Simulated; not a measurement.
**What other settings do to the phonons of CrTe2 monolayer (2H)**

Which inputs matter for the phonons of CrTe2 monolayer (2H), and which break the run?

Calculated with an electronic-structure code; DFT PBEsol, scalar-relativistic, plane waves, PAW; PAW set soft_1.

## 1. Set-up

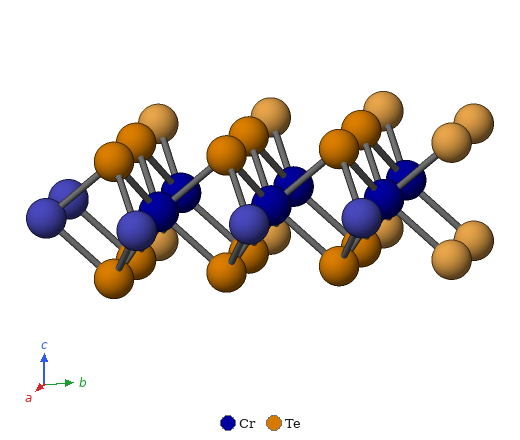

Start, viewed slightly off an axis; chromium blue, tellurium orange. 2×3×1 cells are drawn. Some periodic images of atoms are drawn too.

The cell holds 3 atoms: 1 Cr and 2 Te. Cell: a = 3.414 Å, b = 3.414 Å, c = 31.000 Å, α = 90.0°, β = 90.0°, γ = 120.0°. It derives from CrTe2. Vacuum lies along c.

## 2. Linear response at the zone centre

The cell comes from relaxations at this level that are not shown. The zone centre comes first: it holds the modes that light can see, as far as symmetry allows. The response to a homogeneous field gives the Born charges and the dielectric tensor, and its change with displacement the Raman tensors.

Contents of input.yaml:

```yaml
crystal:
  lattice:
    - [3.4144139457, 0.0, 0.0]
    - [-1.7072069728, 2.956969216, 0.0]
    - [0.0, 0.0, 31.0]
  atoms:
    - { symbol: Cr, position: [0.3333333333, 0.6666666667, 0.3225806452] }
    - { symbol: Te, position: [0.6666666667, 0.3333333333, 0.3773638956] }
    - { symbol: Te, position: [0.6666666667, 0.3333333333, 0.2677973947] }
  periodic: [true, true, false]
kpoints:
  mp_grid: { grid: [12, 12, 1] }
hamiltonian:
  xc: pbesol
  pseudopotentials: { kind: paw, paw: { folder: soft_1 }, xc_functional: pbe }
scf:
  occupations: { method: fixed }
output:
  eigenvalues: true
phonons:
  method: dfpt
  dielectric: true
  raman: true
```

Launch:

```bash
dft run input.yaml --threads 8 --pin off --max-ram 16384MiB --backend cpu --events-out ev --progress --plain --runs-dir out
```

Numbers of over 12 decimals in the logs are rounded to 6 here.

The program printed:

```text
Warning: phonons.dielectric: true without phonons.rigid_motions: the static dielectric tensor ε⁰ will be withheld (ε∞, Z* and the rows of modes are given); for a crystal or a slab, whose only rigid motions are the translations, set phonons.rigid_motions: translations
Warning: crystal.symmetry: narrowed to the stabiliser of the run's FFT grids — unitary ops 12 → 6. A phonons.method: dfpt run fills in the rows of the dynamical matrix that it does not solve by its symmetry operations, which is exact only for operations that map its FFT grids onto themselves: filled in by any other, the frequencies could depend on the order in which like atoms are typed, or, by more than the grids' own error, on where the crystal sits among the grids' points. Excluded: 6 operations. The run can therefore solve more perturbations, solve them on more k-points, or both, and cost more. [rest of the remark cut]
Engine: dft, aarch64-unknown-linux-gnu
Pseudopotentials: kind: paw
Pseudopotential: Cr, paw, valence charge 14, recommended cutoff 420 eV (normal), soft_1/Cr.paw
Pseudopotential: Te, paw, valence charge 16, recommended cutoff 420 eV (normal), soft_1/Te.paw
Functional definition: PBEsol
  exchange = pbesol_x
  correlation = pbesol_c
Crystal: 3 atoms, lattice volume = 312.986 Å³
Basis set: ecut = 420 eV, 6115 PW (Γ), exchange–correlation on 48×48×432 points (8 copies of the dense FFT grid, shifted against one another)
Bands: 28, of which v1, the nominal top of the filled ones, is band 23 counted from 1 (22 counted from 0)
Symmetry: 12 space group operations
k-points: 43 of 144 (irreducible under 2 space group operations, time reversal used)
Non-local potential: Cr, projectors of the file, l = 0: 3, l = 1: 2, l = 2: 3, l = 3: 1
Non-local potential: Te, projectors of the file, l = 0: 2, l = 1: 2, l = 2: 2, l = 3: 1
PAW form: soft (Blöchl's): semilocal exchange-correlation on the pseudo side does not see the compensation charge
PAW frozen core: Cr, regenerated for the run's functional, and the local potential with it (the file was generated under x = pbe(κ = 0.804, μ = 0.219515), c = pbe(β = 0.066725))
PAW frozen core: Te, regenerated for the run's functional, and the local potential with it (the file was generated under x = pbe(κ = 0.804, μ = 0.219515), c = pbe(β = 0.066725))
PAW one-centre angular grid: Cr, 590 points (default); XC on 64 Gauss nodes
PAW one-centre angular grid: Te, 590 points (default); XC on 64 Gauss nodes
Initial density: superposition of atomic densities (neutral atoms: chi_scale 0, normalization atom)
Initial wavefunctions: pseudopotential atomic-orbital guess
Functional: x = pbesol(κ = 0.804, μ = 0.123457), c = pbesol(β = 0.046)
SCF iter   1: F=—  HF=-17154.536243 eV  |F-HF|=—  |Δ(HF+E_count)|=         —  Δρ=6.27e-2  dr2=1.37e1  ethr=3.10e-3  ⟨swp⟩=6.9  Hψ=5920  notcnv=0  defer=119
preconditioner: auto → Resta (q_TF=auto, 1.982 Å⁻¹)  ε∞=2.4  [insulator: Δε(μ)=0.738 eV  Ē_g=7.584 eV  n_scr=18 (ndim 8)  ℏωp=8.9 eV  f_vac=0.750  ε∞_Penn≈2.4  vacuum switching on, ρ_ref=4.2e-3 e/Å³]
SCF iter   2: F=—  HF=-17164.478012 eV  |F-HF|=—  |Δ(HF+E_count)|=    9.94e0  Δρ=1.94e-1  dr2=1.76e2  ethr=3.10e-3  ⟨swp⟩=5.8  Hψ=4061  notcnv=0  defer=114  recentre
SCF iter   3: F=—  HF=-17153.174155 eV  |F-HF|=—  |Δ(HF+E_count)|=    1.13e1  Δρ=3.43e-2  dr2=3.97e0  ethr=3.10e-3  ⟨swp⟩=5.8  Hψ=3695  notcnv=0  defer=113
SCF iter   4: F=—  HF=-17152.655434 eV  |F-HF|=—  |Δ(HF+E_count)|=   5.19e-1  Δρ=6.28e-3  dr2=1.83e-1  ethr=3.10e-3  ⟨swp⟩=3.7  Hψ=3109  notcnv=0  defer=74
SCF iter   5: F=—  HF=-17152.631795 eV  |F-HF|=—  |Δ(HF+E_count)|=   2.36e-2  Δρ=2.49e-3  dr2=2.23e-2  ethr=3.99e-4  ⟨swp⟩=3.3  Hψ=2084  notcnv=0  defer=126
SCF iter   6: F=—  HF=-17152.628942 eV  |F-HF|=—  |Δ(HF+E_count)|=   2.85e-3  Δρ=4.84e-4  dr2=6.39e-4  ethr=4.85e-5  ⟨swp⟩=3.8  Hψ=1867  notcnv=0  defer=128
SCF iter   7: F=—  HF=-17152.628775 eV  |F-HF|=—  |Δ(HF+E_count)|=   1.67e-4  Δρ=1.44e-4  dr2=3.90e-5  ethr=1.39e-6  ⟨swp⟩=3.9  Hψ=2781  notcnv=0  defer=129
SCF iter   8: F=—  HF=-17152.628788 eV  |F-HF|=—  |Δ(HF+E_count)|=   1.23e-5  Δρ=9.22e-5  dr2=2.82e-5  ethr=8.49e-8  ⟨swp⟩=3.1  Hψ=2519  notcnv=0  defer=129
SCF iter   9: F=—  HF=-17152.628786 eV  |F-HF|=—  |Δ(HF+E_count)|=   1.44e-6  Δρ=3.56e-5  dr2=4.51e-6  ethr=6.12e-8  ⟨swp⟩=3.1  Hψ=1885  notcnv=0  defer=126
SCF iter  10: F=—  HF=-17152.628774 eV  |F-HF|=—  |Δ(HF+E_count)|=   1.21e-5  Δρ=4.59e-6  dr2=1.43e-7  ethr=9.79e-9  ⟨swp⟩=3.7  Hψ=2460  notcnv=0  defer=125
[...]
SCF iter  12: F=—  HF=-17152.628774 eV  |F-HF|=—  |Δ(HF+E_count)|=   7.83e-9  Δρ=9.28e-7  dr2=3.11e-9  ethr=2.14e-10  ⟨swp⟩=2.2  Hψ=1447  notcnv=0  defer=122
SCF iter  13: F=-17152.628774 eV  HF=-17152.628774 eV  |F-HF|=2.00e-10  |Δ(HF+E_count)|=   2.78e-9  Δρ=1.53e-7  dr2=8.92e-11  ethr=1.00e-12  ⟨swp⟩=27.6  Hψ=14988  notcnv=0
SCF 1 converged in 13 iterations: F = -17152.628774 eV  dr2 = 8.92e-11
  greatest PAW one-centre occupation: 1.000 electrons in one spin orbital (limit 2), on the Cr atom at site 0 (counted from 0), in its partial waves of l = 0
DFPT response loops at Γ: preconditioner auto → none (the input reference at scf.mixing.eps_inf says where Resta's filter doesn't serve); β = 0.50; Broyden in place of MSR1
── the response to a field inside a basis, on 18×18×2 k-points: an SCF that follows is theirs, and a resumed run solves both again ──
Bands: 24, of which v1, the nominal top of the filled ones, is band 23 counted from 1 (22 counted from 0)
k-points: 171
Initial density: handed on by an earlier stage of this run
Initial wavefunctions: pseudopotential atomic-orbital guess (no wavefunctions were taken with the density)
Eigensolver: Dense (171 Hₖ)
SCF iter   1: F=—  HF=-17152.609560 eV  |F-HF|=—  |Δ(HF+E_count)|=         —  Δρ=6.61e-5  dr2=5.59e-6  ethr=1.00e-1
preconditioner: auto → Resta (q_TF=auto, 1.982 Å⁻¹)  ε∞=3.7  [insulator: Δε(μ)=0.599 eV  Ē_g=5.455 eV  n_scr=18 (ndim 8)  ℏωp=8.9 eV  f_vac=0.755  ε∞_Penn≈3.7  vacuum switching on, ρ_ref=2.2e-3 e/Å³]
SCF iter   2: F=—  HF=-17152.609562 eV  |F-HF|=—  |Δ(HF+E_count)|=   2.15e-6  Δρ=3.55e-5  dr2=1.51e-6  ethr=1.22e-8
SCF iter   3: F=—  HF=-17152.609563 eV  |F-HF|=—  |Δ(HF+E_count)|=   9.33e-7  Δρ=1.36e-5  dr2=9.10e-7  ethr=3.29e-9
SCF iter   4: F=—  HF=-17152.609563 eV  |F-HF|=—  |Δ(HF+E_count)|=   3.60e-7  Δρ=3.29e-5  dr2=5.26e-6  ethr=1.98e-9  recentre
SCF iter   5: F=—  HF=-17152.609563 eV  |F-HF|=—  |Δ(HF+E_count)|=   3.79e-7  Δρ=1.86e-6  dr2=1.64e-8  ethr=1.98e-9
SCF iter   6: F=—  HF=-17152.609563 eV  |F-HF|=—  |Δ(HF+E_count)|=   2.63e-8  Δρ=3.28e-7  dr2=7.15e-10  ethr=3.56e-11
SCF iter   7: F=—  HF=-17152.609563 eV  |F-HF|=—  |Δ(HF+E_count)|=  8.99e-10  Δρ=1.69e-7  dr2=1.55e-10  ethr=1.55e-12
SCF iter   8: F=-17152.609563 eV  HF=-17152.609563 eV  |F-HF|=9.09e-11  |Δ(HF+E_count)|=  3.78e-10  Δρ=9.83e-8  dr2=1.61e-11  ethr=1.00e-12
SCF 1 converged in 8 iterations: F = -17152.609563 eV  dr2 = 1.61e-11
DFPT response loops at Γ: mixed as the last ones told, above
DFPT response loops at Γ: mixed as the last ones told, above
SCF converged after 13 iterations
Free energy (F): -17152.628774 eV
Harris-Foulkes:  -17152.628774 eV  (|F-HF|=2.00e-10)
Internal energy: -17152.628774 eV  (E = F + TS)
E sigma→0 (E₀):  -17152.628774 eV
Fermi energy:    -4.859262 eV
--- Per-component energies (eV) ---
  E_band       = -1430.129541
  E_kinetic    = 652.509002
  E_local      = -118529.160807  (includes V_loc(G=0)·N_el)
  E_nonlocal   = 182.490322
  E_hartree    = 58841.116252
  E_xc         = -359.239149
  E_vxc        = -352.327064  (∫ρ·V_xc dr)
  E_paw        = -10380.283134  (= ΣΔE_a)
  E_vpaw       = -1065.874371  (= ΣTr[D̂ρ^β])
  E_aug_tail   = 0.000992  (compensation charges beyond the density's cutoff)
  E_ewald      = 52439.028127
  E_core_change = 0.909622  (= ΣΔE_core)
  E_smearing   = -0.000000  (= −TS)
  E_closure    = 0.000000  (closes the sum)
  Σ components = -17152.628774   (vs F -17152.628774, Δ=0.00e0)
--- Band table (eV; the first three rows and the last of 43) ---
  k-point 0: bands = [... 19 lower, -6.0943, -5.4928, -5.4928, -5.2130, -1.4764 (-1.4763°), -1.4764 (-1.4763°), -1.4566, -1.4566, ... 1 higher]
  k-point 1: bands = [... 19 lower, -6.0468, -5.5871, -5.5164, -5.2165, -2.1125, -2.0514, -1.7208 (-1.7208°), -1.5040, ... 1 higher]
  k-point 2: bands = [... 19 lower, -5.9124, -5.8331, -5.7235, -5.2668, -3.1392, -2.9267, -2.3183, -1.5727, ... 1 higher]
  k-point 42: bands = [... 19 lower, -7.8105, -7.6759, -6.0819, -5.0751, -4.0103, -3.7827, -3.4024, -2.0077, ... 1 higher]
  ° read free of the cell's end (the report's vacuum.weakly_bound_levels)
--- Phonons (Γ-DFPT): 6 representative perturbations + reference, on 43 of 144 k-points (Σ response iterations 25) ---
  ASR residual: 1.439e-4 → 0.000e0 eV/Å²; symmetrization residual: 1.558e-5 eV/Å²
  The last average, over the group as it would stand without the narrowing to the FFT grids, took up to 1.673e-6 eV/Å² of the zone centre's force constants
  ASR residual per site (eV/Å²): 1.36e-4 1.44e-4 1.43e-4
  Γ frequencies (cm⁻¹): 0.00 0.00 0.00 107.64 107.64 166.92 275.34 275.34 346.10
  ε∞ (high-frequency dielectric tensor):
        6.723768     0.000000     0.000000
        0.000000     6.723768     0.000000
        0.000000     0.000000     1.198892
  α∞ (the layer's polarisability for a field applied outside it; Å, Gaussian; ε∞ is over the cell's 31.000 Å):
       14.119973     0.000000     0.000000
        0.000000    14.119973     0.000000
        0.000000     0.000000     0.490647
  ε⁰ (static dielectric tensor): not given — the deck does not say what the cell's rigid motions are, and on a molecule in a box or a wire the rigid rotations would enter the sum over the modes at Γ. For a crystal or a slab, whose only rigid motions are the translations, set phonons.rigid_motions: translations.
  Born effective charges Z* (e; rows j = field, columns β = displacement):
    site 0:
        -4.21308   -0.00000    0.00000
        -0.00000   -4.21308    0.00000
         0.00000    0.00000   -0.15516
    site 1:
         2.10654    0.00000   -0.00000
         0.00000    2.10654   -0.00000
        -0.00000   -0.00000    0.07758
    site 2:
         2.10654    0.00000    0.00000
         0.00000    2.10654    0.00000
         0.00000    0.00000    0.07758
  Z* charge neutrality: 2.362e-3 e pre-enforcement
  solved inside a basis spanned on kpoints, on 18×18×2 k-points transformed towards the longest dipole: ε∞ is read to err by 2.6e-2, Z* by 1.8e-2 e (field_mesh: kpoints solves on kpoints); Z* is corrected for what the basis lacks
  Raman tensors (in the event stream and the table raman_tensors.tsv): an entry may err by 2.4e0 Å², one of the second-order susceptibility by 4.7e0 pm/V (basis, points and sum rule); their sum over the sites missed zero by 9.914e-4 Å² ahead of its enforcement
  optical modes at Γ without the LO–TO term, one row a degenerate level:
      ω (cm⁻¹)  modes    IR ((D/Å)²/amu)  static Raman (Å⁴/amu)  depolarisation
        107.64      2             0.0000                 0.2107           0.750
        166.92      1             0.0000               548.7318           0.119
        275.34      2            18.9608               194.0762           0.750
        346.10      1             0.0129                 0.0000               —
```

Run time: 13 min. Hardware: 8 threads of Arm Neoverse V1, shared host; peak memory 4.1 GiB.

In the SCF lines HF is the Harris–Foulkes energy and dr2 the Hartree energy of the density residual, in eV; the loop may stop once dr2 is under the threshold and the program's other checks hold. Hψ counts applications of the Hamiltonian.

This step gave:

| Item | Value |
| --- | --- |
| gap on the k-mesh | 0.5877 eV |
| sum-rule residual before enforcement | 1.44e-4 eV/Å² |
| miss of the charge sum rule | 0.002362 e |
| estimated error of the dielectric tensor | 0.02577 |
| estimated error of the Born charges | 0.01849 e |
| point group | -6m2 |
| area per atom | 3.365 Å² |
| highest optical mode at the zone centre (no LO-TO term) | 346.1 cm⁻¹ |
| lowest optical zone-centre mode | 107.6 cm⁻¹ |
| largest Born charge (third of the trace) | -2.860 e |

Without the LO-TO term. Patterns of degenerate modes are one choice out of their space. Modes at Γ, with each element's share of the kinetic energy:

```tsv
mode	frequency (cm⁻¹)	symmetry	Cr %	Te %
1	0.0	acoustic	17	83
2	0.0	acoustic	17	83
3	0.0	acoustic	17	83
4	107.6	E''	0	100
5	107.6	E''	0	100
6	166.9	A1'	0	100
7	275.3	E'	83	17
8	275.3	E'	83	17
9	346.1	A2''	83	17
```

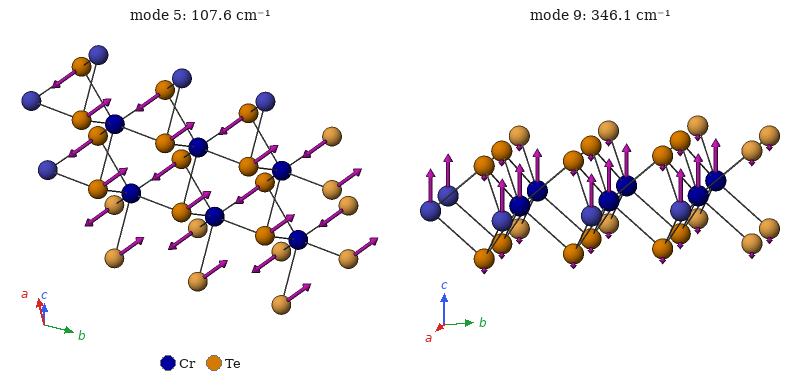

Displacement patterns of modes 5 and 9 at Γ; arrows are exaggerated. 2×3×1 cells are drawn. Some periodic images of atoms are drawn too.

Before it was imposed, the acoustic sum rule was missed by 1.4e-4 eV/Å² and the charge sum rule by 0.0024 e. Small misses are needed for a sound result but don't prove that mesh and cutoff are converged. The lowest optical mode is real, 108 cm⁻¹.

## 3. The dispersion

Stability and thermal properties need the whole zone. Linear response on a 6×6×1 q mesh gives force constants as far as a supercell of that size would, and the tensors from the zone-centre run are typed in so that the long-range dipole term is interpolated apart.

input.yaml, the sections that differ from step 2:

```yaml
phonons:
  method: dfpt
  qmesh: [6, 6, 1]
  temperatures: { t_max: 1000, t_step: 50 }
  qpath:
    path:
      - [0.0, 0.0, 0.0]
      - [0.5, 0.0, 0.0]
      - [0.33333333, 0.33333333, 0.0]
      - [0.0, 0.0, 0.0]
    npoints: 10
  isolated: true
  non_analytic_term:
    high_frequency_dielectric_tensor: [[6.7238, 0.0, 0.0], [0.0, 6.7238, 0.0], [0.0, 0.0, 1.1989]]
    born_effective_charges:
      - { species: Cr, tensor: [[-4.2131, 0.0, 0.0], [0.0, -4.2131, 0.0], [0.0, 0.0, -0.1552]] }
      - { species: Te, tensor: [[2.1065, 0.0, 0.0], [0.0, 2.1065, 0.0], [0.0, 0.0, 0.0776]] }
      - { species: Te, tensor: [[2.1065, 0.0, 0.0], [0.0, 2.1065, 0.0], [0.0, 0.0, 0.0776]] }
    source: "zone-centre run at this cell"
# crystal, kpoints, hamiltonian, scf, output: as in step 2
```

The program printed:

```text
Warning: phonons: the dynamical matrix that this run interpolates holds no multipole term above the dipole-dipole one, and a site of this crystal is no centre of inversion, so its interpolated transverse optical and acoustic branches and sound speeds can stay off near Gamma, and the density of states and the thermodynamics with them. What a run solves at a wave vector of phonons.qpoints, Gamma apart, where the deck admits one, is free of this, and under fd what a larger phonons.supercell samples
[...]
Crystal: 3 atoms, lattice volume = 312.986 Å³
Basis set: ecut = 420 eV, 6115 PW (Γ), exchange–correlation on 48×48×432 points (8 copies of the dense FFT grid, shifted against one another)
Bands: 28, of which v1, the nominal top of the filled ones, is band 23 counted from 1 (22 counted from 0)
Symmetry: 12 space group operations
k-points: 19 of 144 (irreducible under 6 space group operations, time reversal used)
[...]
SCF iter   1: F=—  HF=-17154.536599 eV  |F-HF|=—  |Δ(HF+E_count)|=         —  Δρ=6.27e-2  dr2=1.37e1  ethr=3.10e-3  ⟨swp⟩=7.0  Hψ=2609  notcnv=0  defer=53
[...]
SCF iter  15: F=-17152.628774 eV  HF=-17152.628774 eV  |F-HF|=2.91e-11  |Δ(HF+E_count)|=  4.73e-11  Δρ=1.20e-8  dr2=4.52e-13  ethr=1.00e-12  ⟨swp⟩=26.9  Hψ=5120  notcnv=0
SCF 1 converged in 15 iterations: F = -17152.628774 eV  dr2 = 4.52e-13
[...]
NSCF: frozen V_eff on 19 k-points
[...]
DFPT response loops at q = (0, 0, 0) (fractional): preconditioner auto → none (the input reference at scf.mixing.eps_inf says where Resta's filter doesn't serve); β = 0.50; Broyden in place of MSR1
[...]
SCF converged after 15 iterations
Free energy (F): -17152.628774 eV
[...]
Internal energy: -17152.628774 eV  (E = F + TS)
E sigma→0 (E₀):  -17152.628774 eV
Fermi energy:    -4.859249 eV
[...]
--- Band table (eV; the first three rows and the last of 19) ---
  k-point 0: bands = [... 19 lower, -6.0943, -5.4928, -5.4928, -5.2130, -1.4763 (-1.4763°), -1.4763 (-1.4763°), -1.4565, -1.4565, ... 1 higher]
  k-point 1: bands = [... 19 lower, -6.0468, -5.5871, -5.5164, -5.2165, -2.1125, -2.0514, -1.7207 (-1.7207°), -1.5040, ... 1 higher]
  k-point 2: bands = [... 19 lower, -5.9124, -5.8331, -5.7235, -5.2668, -3.1391, -2.9267, -2.3183, -1.5726, ... 1 higher]
  k-point 18: bands = [... 19 lower, -8.3475, -7.7632, -6.1795, -4.8592, -4.2715, -3.5978, -3.2808, -1.6354, ... 1 higher]
  ° read free of the cell's end (the report's vacuum.weakly_bound_levels)
--- Phonons (Γ-DFPT): 6 representative perturbations + reference (Σ response iterations 25) ---
  ASR residual: 5.023e-5 → 0.000e0 eV/Å²; symmetrization residual: 1.923e-5 eV/Å²
[...]
ASR residual per site (eV/Å²): 5.02e-5 3.71e-5 4.23e-5
  Γ frequencies (cm⁻¹): 0.00 0.00 0.00 107.64 107.64 166.92 275.34 275.34 346.10
--- Phonons (arbitrary-q DFPT): 7 irreducible q on the 6×6×1 mesh ---
  q = [0.0000, 0.0000, 0.0000] (star 1, of the zone-centre solve; hermiticity 2.02e-6, symmetrization 6.02e-11, taken by the last average 1.36e-7): -0.00 -0.00 -0.00 107.64 107.64 166.92 275.34 275.34 346.10
  q = [0.0000, 0.1667, 0.0000] (star 6, 9 solved perturbations on 78 of 144 k-point pairs; hermiticity 1.91e-6, symmetrization 1.41e-10, taken by the last average 4.96e-7): 29.42 42.23 71.51 112.02 126.47 159.82 276.60 289.69 335.50
[...]
q = [0.1667, 0.1667, 0.0000] (star 6, 6 solved perturbations in 666 linear systems a pass and spin channel, the states on 144 of 144 k-point pairs; hermiticity 1.68e-6, symmetrization 9.11e-11, taken by the last average 2.55e-7): 64.27 73.36 95.29 121.47 140.33 151.97 267.70 292.17 322.06
[...]
sum rule: each row above includes the acoustic sum rule's correction from the zone centre's row sums; it moved no ω² by more than (0.51 cm⁻¹)²
  mesh force constants: q→R imaginary residual 9.61e-19; ASR residual 5.023e-5 → 0.000e0 eV/Å²; symmetrization residual 1.066e-14 eV/Å²
  interpolated dispersion: 31 rows × 9 modes
  density of states and harmonic sums: on the 24×24×1 q-mesh, interpolated from the force constants of a 6×6×1 supercell (with the dipole–dipole term of supplied tensors)
  largest difference from the sums on the solved wave vectors: F 2.86e-2 eV, S 3.53e-5 and C_V 6.73e-6 eV/K
  zero-point energy: 0.095029 eV/cell   skipped modes (ω ≤ 0): 3   left out of the sums: 5.79e-4 of the cell's modes: C_V's classical limit lies that fraction below 3 k_B per atom; for a crystal, a wire or a layer, F and S can be off by more, and a phonons.interpolated_qmesh denser along its periods is the remedy for the sampling
```

The job ended after 11 min (8 threads; peak memory 3.2 GiB).

This step gave:

* sum-rule residual before enforcement: 5.02e-5 eV/Å²
* lowest frequency on the path: 0 cm⁻¹
* highest frequency on the path or at a solved wavevector: 346.1 cm⁻¹
* mean frequency: 170.4 cm⁻¹
* lowest mode on the q mesh (acoustic modes at Γ apart): 29.42 cm⁻¹
* zero-point energy per atom: 31.68 meV
* heat capacity at 300 K: 23.28 J/(mol atoms K)
* vibrational entropy at 300 K: 35.00 J/(mol atoms K)
* edges of the widest gap between branches, on path and mesh: 166.9, 252.4 cm⁻¹

Frequencies (cm⁻¹) solved at each irreducible wavevector; negative means imaginary. Frequencies by wavevector, by row:

```tsv
q in reciprocal lattice units	star	mode 1	mode 2	mode 3	mode 4	mode 5	mode 6	mode 7	mode 8	mode 9
0 0 0	1	0	0	0	107.6	107.6	166.9	275.3	275.3	346.1
0 0.1667 0	6	29.4	42.2	71.5	112	126.5	159.8	276.6	289.7	335.5
0 0.3333 0	6	71.4	79.5	108.9	120.1	144.5	153	272.6	283.7	317.7
0 -0.5 0	3	81.2	105.8	107.5	123.7	145.5	159.7	268.4	281.7	307.9
0.1667 0.1667 0	6	64.3	73.4	95.3	121.5	140.3	152	267.7	292.2	322.1
0.1667 0.3333 0	12	79.8	98.8	102.5	132.2	144	153.5	258.3	294.6	307
0.3333 0.3333 0	2	56.4	108.5	119	136.1	144.4	145.3	252.4	300.7	301
```

Symmetry leaves 7 wavevectors to solve. The lowest mode among them, the acoustic zeros apart, lies at q = (0, 0.167, 0) and is real, 29.4 cm⁻¹.

(Continued in part 2 of 2.)

[Logs are printed without paths, hosts, clocks, repeated set-up lines and the standing remarks that a program may print on its own settings, such as how far it seeks lower states.]

[Hosts, paths, dates, database ids (printed as entryN), source tags and the programs' standing remarks are cut or masked in the printed files.]
